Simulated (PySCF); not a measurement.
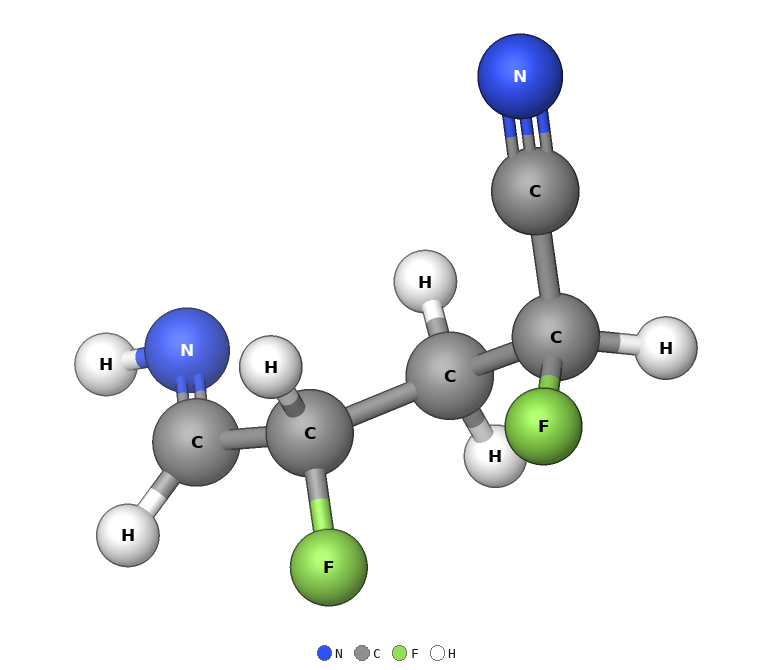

Geometry: an image of a reaction path computed with GFN2-xTB, not a minimum. Properties computed with PBE0/pcSseg-1, gas phase (PySCF 2.14.0).

What is the dipole moment?

3.87 D.

What is the LUMO energy (Kohn–Sham orbital)?

−0.87 eV.

What is the HOMO energy (Kohn–Sham orbital)?

−8.21 eV.

The PBE0/pcSseg-1 NMR shielding run behind this (15 atoms in its input) took 77 s of wall time on one thread (processor not recorded).
